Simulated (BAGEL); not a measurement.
# SO3 (sulfur trioxide) at B3LYP/6-311+G(d,p) (density fitting with cc-pvqz-jkfit)

Aim: the energy change on altering one bond length of SO3 (sulfur trioxide) at B3LYP/6-311+G** (density fitting with cc-pvqz-jkfit), from 2 runs. 

The calculation is run with BAGEL 1.2.2.

4 further runs of the same task are left out: 3 that didn't finish, 1 set aside as unsound or not needed.

## Step 1: The system as given

The species is SO3 (4 atoms), meant as a singlet with charge 0. SMILES: `O=S(=O)=O`. Geometry: relaxed at PBE0-D4/def2-TZVP.

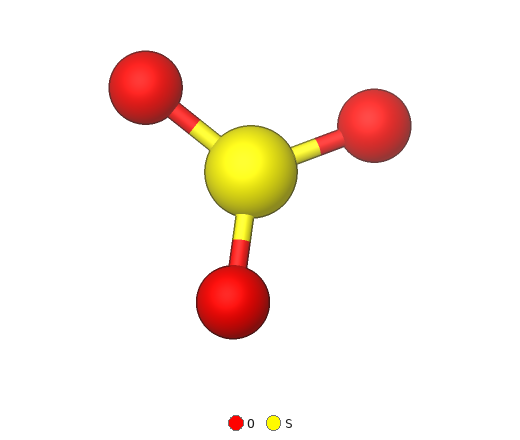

Viewed from a chosen angle; oxygen red, sulfur yellow.

## Step 2: The energy at B3LYP/6-311+G(d,p) (density fitting with cc-pvqz-jkfit)

calc.json reads:

```json
{ "bagel" : [

{
  "title" : "molecule",
  "basis" : "6-311+gss.json",
  "df_basis" : "cc-pvqz-jkfit",
  "angstrom" : true,
  "geometry" : [
    { "atom" : "O", "xyz" : [      -1.121570,      -0.684610,       0.536720 ] },
    { "atom" : "S", "xyz" : [       0.000010,      -0.000030,      -0.000040 ] },
    { "atom" : "O", "xyz" : [       1.308940,      -0.327680,       0.440460 ] },
    { "atom" : "O", "xyz" : [      -0.187380,       1.012320,      -0.977150 ] }
  ]
},

{ "title" : "ks", "xc_func" : "b3lyp" },

{ "title" : "print", "file" : "orbitals.molden", "orbitals" : true }

]}
```

The basis set 6-311+G** is read from a file made from the Basis Set Exchange's data (not shown).

Command:

```sh
$ BAGEL_NUM_THREADS=1 BAGEL calc.json > calc.out
```

The log of the run:

```text
* using 1 threads per process

  ===============================================================
  ===============================================================

  *** Geometry ***

  { "atom" : "O", "xyz" : [     -2.119460,     -1.293725,      1.014254 ] },
  { "atom" : "S", "xyz" : [      0.000019,     -0.000057,     -0.000076 ] },
  { "atom" : "O", "xyz" : [      2.473538,     -0.619225,      0.832349 ] },
  { "atom" : "O", "xyz" : [     -0.354097,      1.913008,     -1.846546 ] },

  Number of auxiliary basis functions:      466

  Since a DF basis is specified, we compute 2- and 3-index integrals:
    o Being stored without compression. Storage requirement is 0.034 GB

  Number of basis functions:       96
  Number of electrons      :       40

    * METHOD: MOLECULE                             0.21

  *** Kohn-Sham DFT ***

    * Removing 6482 points whose weight is below 1.00e-10
    * Grid points: 53142

  === Nuclear Repulsion ===
   184.4889543587

       - DIIS with orbital gradients will be used.

  === KS iteration (b3lyp / 6-311+gss.json) ===
      0       -530.87814326          0.37913770           0.23
      1       -468.92159726          0.24309715           0.21
      2       -533.53967029          0.28943721           0.21
      3       -614.04261712          0.15219057           0.21
      4       -616.62916627          0.13649028           0.21
      5       -619.84957397          0.10417274           0.21
      6       -623.70198751          0.02150733           0.21
      7       -623.27519182          0.04376798           0.21
      8       -623.85026163          0.00326341           0.21
      9       -623.85209510          0.00237534           0.21
     10       -623.85350146          0.00098745           0.21
     11       -623.85379894          0.00005001           0.21
     12       -623.85379980          0.00001389           0.21
     13       -623.85379983          0.00001014           0.21
     14       -623.85379986          0.00000056           0.21
     15       -623.85379986          0.00000022           0.20
     16       -623.85379986          0.00000009           0.21
     17       -623.85379986          0.00000006           0.21
     18       -623.85379986          0.00000001           0.21
     19       -623.85379986          0.00000001           0.20
    * SCF iteration converged.

    * Permanent dipole moment:
           (   -0.000037,     0.000064,     0.000087) a.u.

    * METHOD: KS                                   4.44

    * METHOD: PRINT                                0.02

  ===============================================================
```

Wall time 4.8 s (1 thread of Arm Neoverse V1, shared host); peak memory 0.27 GiB.

## Step 3: The distorted shape at the same level

calc.json reads:

```json
{ "bagel" : [

{
  "title" : "molecule",
  "basis" : "6-311+gss.json",
  "df_basis" : "cc-pvqz-jkfit",
  "angstrom" : "true",
  "geometry" : [
    { "atom" : "O", "xyz" : [      -2.467478,      -1.506113,       1.180838 ] },
    { "atom" : "S", "xyz" : [       0.000010,      -0.000030,      -0.000040 ] },
    { "atom" : "O", "xyz" : [       1.308940,      -0.327680,       0.440460 ] },
    { "atom" : "O", "xyz" : [      -0.187380,       1.012320,      -0.977150 ] }
  ]
},

{
  "title" : "ks",
  "xc_func" : "b3lyp"
},

{
  "title" : "print",
  "file" : "orbitals.molden",
  "orbitals" : "true"
}

]}
```

The basis set 6-311+G** is read from a file made from the Basis Set Exchange's data (not shown).

Command:

```sh
$ BAGEL_NUM_THREADS=1 BAGEL calc.json > calc.out
```

The log of the run:

```text
* using 1 threads per process

  ===============================================================
  ===============================================================

  *** Geometry ***

  { "atom" : "O", "xyz" : [     -4.662858,     -2.846141,      2.231460 ] },
  { "atom" : "S", "xyz" : [      0.000019,     -0.000057,     -0.000076 ] },
  { "atom" : "O", "xyz" : [      2.473538,     -0.619225,      0.832349 ] },
  { "atom" : "O", "xyz" : [     -0.354097,      1.913008,     -1.846546 ] },

  Number of auxiliary basis functions:      466

  Since a DF basis is specified, we compute 2- and 3-index integrals:
    o Being stored without compression. Storage requirement is 0.034 GB

  Number of basis functions:       96
  Number of electrons      :       40

    * METHOD: MOLECULE                             0.20

  *** Kohn-Sham DFT ***

    * Removing 5134 points whose weight is below 1.00e-10
    * Grid points: 54490

  === Nuclear Repulsion ===
   147.7376012437

       - DIIS with orbital gradients will be used.

  === KS iteration (b3lyp / 6-311+gss.json) ===
      0       -512.50933397          0.38551662           0.22
      1       -260.72218211          0.18106014           0.21
      2       -491.03600971          0.29205240           0.22
      3       -581.72815215          0.19622581           0.22
      4       -591.28825930          0.15582063           0.21
      5       -597.07130004          0.13423341           0.21
      6       -600.57786395          0.11179677           0.22
      7       -457.47494091          0.15901090           0.21
      8       -620.82216694          0.08888988           0.21
      9       -622.17900149          0.04455993           0.21
     10       -615.38079922          0.06069355           0.21
     11       -620.27783798          0.06441476           0.21
     12       -621.22314161          0.04357663           0.21
     13       -621.85426584          0.04978446           0.21
     14       -621.77222661          0.04953548           0.21
     15       -621.69867264          0.05106226           0.21
     16       -622.12072521          0.04392980           0.21
     17       -622.21510988          0.04326697           0.21
     18       -614.66259851          0.06895600           0.21
     19       -623.47016024          0.01981588           0.21
     20       -622.05852570          0.04515554           0.21
     21       -622.15532821          0.04315638           0.21
     22       -622.15626393          0.04349201           0.21
     23       -622.14766648          0.04352484           0.21
     24       -621.32335435          0.04235276           0.21
     25       -621.64798588          0.03712318           0.21
     26       -622.13861619          0.04270161           0.21
     27       -621.97237942          0.04725953           0.21
     28       -621.96328767          0.04764952           0.22
     29       -622.07818214          0.04366300           0.22
     30       -622.07257642          0.04410036           0.22
     31       -604.38972336          0.07899349           0.22
     32       -621.11347609          0.06512095           0.22
     33       -622.10727188          0.04225427           0.21
     34       -622.54586591          0.04437155           0.21
     35       -623.49454914          0.01665936           0.21
     36       -621.44069704          0.06322086           0.21
     37       -623.60162254          0.00992643           0.21
     38       -623.63400555          0.00505796           0.21
     39       -623.64093896          0.00510428           0.21
     40       -623.64836352          0.00079351           0.21
     41       -623.64870960          0.00030160           0.21
     42       -623.64875222          0.00005718           0.21
     43       -623.64876764          0.00004235           0.21
     44       -623.64877930          0.00005180           0.21
     45       -623.64880089          0.00007081           0.21
     46       -623.64879623          0.00005484           0.21
     47       -623.64880223          0.00007412           0.21
     48       -623.64879449          0.00007467           0.21
     49       -623.64874663          0.00002183           0.21
     50       -623.64874692          0.00001714           0.21
     51       -623.64874664          0.00001296           0.21
     52       -623.64874655          0.00000430           0.21
     53       -623.64874655          0.00000335           0.21
     54       -623.64874660          0.00000175           0.21
     55       -623.64874665          0.00000190           0.22
     56       -623.64874665          0.00000115           0.22
     57       -623.64874665          0.00000090           0.22
     58       -623.64874666          0.00000042           0.22
     59       -623.64874666          0.00000055           0.22
     60       -623.64874666          0.00000062           0.21
     61       -623.64874667          0.00000057           0.21
     62       -623.64874667          0.00000058           0.21
     63       -623.64874667          0.00000062           0.21
     64       -623.64874666          0.00000041           0.21
     65       -623.64874666          0.00000036           0.21
     66       -623.64874666          0.00000025           0.21
     67       -623.64874666          0.00000015           0.21
     68       -623.64874666          0.00000008           0.21
     69       -623.64874666          0.00000004           0.21
     70       -623.64874666          0.00000003           0.21
     71       -623.64874666          0.00000002           0.21
     72       -623.64874666          0.00000002           0.21
     73       -623.64874666          0.00000003           0.21
     74       -623.64874666          0.00000002           0.21
     75       -623.64874666          0.00000002           0.21
     76       -623.64874666          0.00000001           0.21
    * SCF iteration converged.

    * Permanent dipole moment:
           (    0.582785,     0.355801,    -0.278853) a.u.

    * METHOD: KS                                  16.49

    * METHOD: PRINT                                0.02

  ===============================================================
```

It took 17 s on 1 thread of Arm Neoverse V1, shared host; peak memory 0.28 GiB.

## Step 4: Summary of results

At B3LYP/6-311+G** (density fitting with cc-pvqz-jkfit):

| quantity | value |
| --- | --- |
| first shape: total energy | -623.85380 Eh |
| first shape: dipole moment | 0.00 D |
| first shape: HOMO energy | -9.83 eV |
| first shape: LUMO energy | -3.01 eV |
| first shape: HOMO–LUMO gap | 6.83 eV |
| distorted shape: total energy | -623.64875 Eh |
| distorted shape: dipole moment | 1.87 D |
| distorted shape: HOMO energy | -9.20 eV |
| distorted shape: LUMO energy | -8.60 eV |
| distorted shape: HOMO–LUMO gap | 0.60 eV |
| energy change with the O1–S2 bond stretched from 1.419 to 3.123 Å | 5.580 eV |

One bond (distorted shape) is far stretched, which a spin-restricted single reference describes badly; a broken-symmetry solution may lie lower. With the O1–S2 bond stretched from 1.419 to 3.123 Å the energy rises by 5.58 eV (129 kcal/mol). The first shape isn't relaxed at this level, so the change isn't measured from a minimum. A restricted reference can't describe the breaking bond well at this length.
